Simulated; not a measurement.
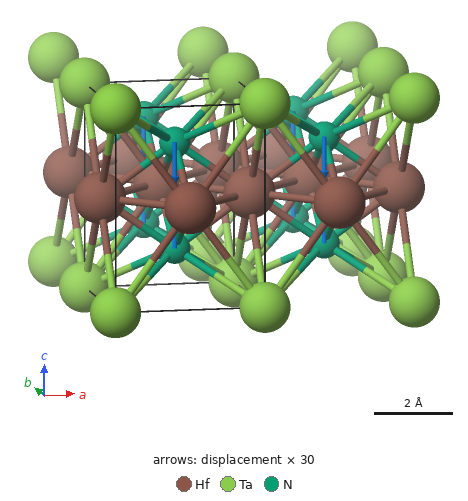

A relaxation of crystalline Hf₂TaN₂ (a generated structure, set up in P4/mmm) (coarse preliminary run). The starting structure is drawn; blue arrows show the displacements (the part carried along by the change of the cell is left out), magnified 30 times.

A ball-and-stick model of the cell of the calculation, repeated 2 × 2 × 1 with one cell outlined, seen slightly off an axis.

The calculation used DFT PBE, scalar-relativistic, plane waves, PAW. Settings: plane-wave cutoff 420 eV; k-point mesh 4 × 4 × 4; occupations gaussian; smearing width 0.1 eV; no spin polarisation; cell and atoms relaxed; force threshold 0.04 eV/Å; at most 70 steps.

Q: Atoms of which element are displaced furthest, and by how much?

A: Nitrogen: up to 0.038 Å, against 0.000 Å for tantalum.

Q: Describe the change and its energy.

A: The largest moves relative to the cell, 0.038 Å, are those of N atoms. Ta and Hf stay in place. Cell: a = b 3.955 → 3.769 Å (−4.7 %), c 5.365 → 5.144 Å (−4.1 %). Volume −12.9 %. Near-neighbour distances that change, for instance: Hf–Ta 3.333 → 3.188 Å, Hf–Hf 2.797 → 2.665 Å, Hf–N 2.420 → 2.289 Å, N–Ta 3.079 → 2.954 Å. The space group stays P4/mmm (No. 123). Over 4 accepted moves (5 points after the start) the energy falls by 0.769 eV per cell of the calculation. The largest force component goes from 1.6 to 0.0083 eV/Å. The pressure goes from −18.01 to −0.14 GPa. The SCF was repeated once at an unchanged geometry on a basis and grid sized afresh for the cell, which shifted the energy by 10.1 meV per cell of the calculation at most.

Limits of the set-up: the k-point mesh may be coarse for a cell with partly filled bands.

Time and hardware: the PBE cell relaxation behind this (5 atoms in its input) took 65 s (wall time) on one thread of Intel Xeon at 2.5 GHz (Skylake/Cascade Lake), with a peak memory of 0.42 GiB. The command was `dft run input.yaml --threads 1 --pin off --max-ram 2560MiB --backend cpu --events-out ev --progress --plain --runs-dir out`. The host was shared, so the time is rough. The program was a development build.
